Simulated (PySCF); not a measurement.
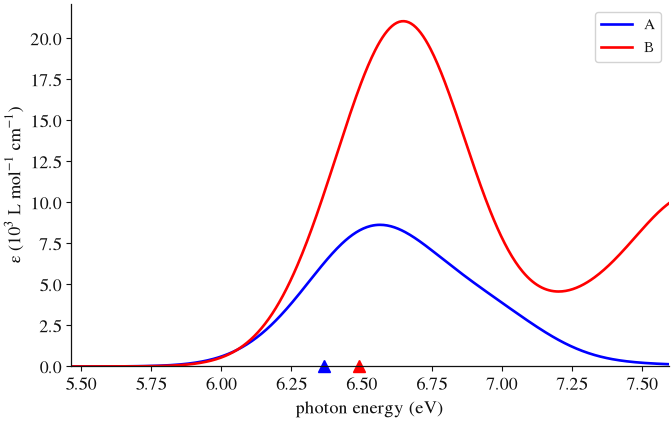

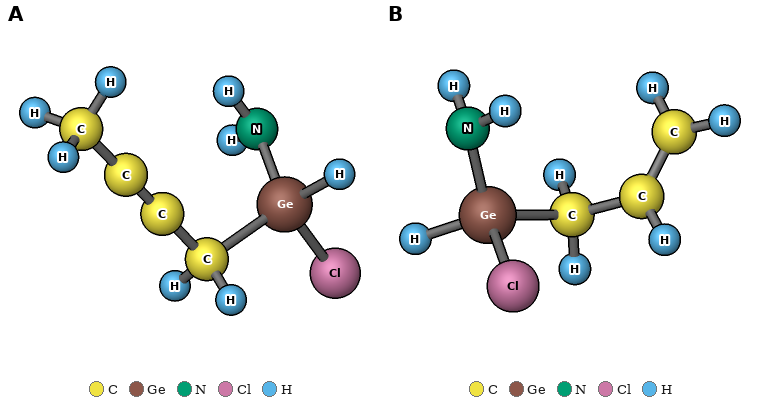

Related molecules: A is C₄H₈ClGeN, SMILES CC#C[CH2][Ge@H]([NH2])[Cl], singlet; B is C₃H₈ClGeN, SMILES C=C[CH2][Ge@H]([NH2])[Cl], singlet. Vertical TDDFT absorption, ωB97X-D/def2-SVPD, PySCF 2.14.0, at a GFN2-xTB geometry (no frequency check); Gaussians of 1/e half-width 0.30 eV, triangles mark S1, and the range ends where the computed states of one molecule run out.

> How does the lowest singlet move?

A: 6.37 eV (f = 0.032, mainly HOMO → LUMO (75 %)); B: 6.49 eV (f = 0.125, mixed, the largest part being HOMO → LUMO+1 (43 %)). From A to B it shifts 0.13 eV to the blue; the leading orbital pair differs.

> And the brightest state of each within the range drawn?

A: S3 at 6.56 eV, f = 0.13; B: S2 at 6.69 eV, f = 0.28.

Caveats, for all or some of the runs: core orbitals are frozen in the response; one conformer of a flexible molecule; the tight-binding geometry is rougher than a DFT one and adds to the error.

Of two timed runs behind this (TDDFT wB97X-D/def2-SVPD; inputs of 14 to 15 atoms), the shorter took 46 s of wall time and the longer 59 s, on one thread of Arm Neoverse V2. The hosts were shared with other jobs, which can slow a run.
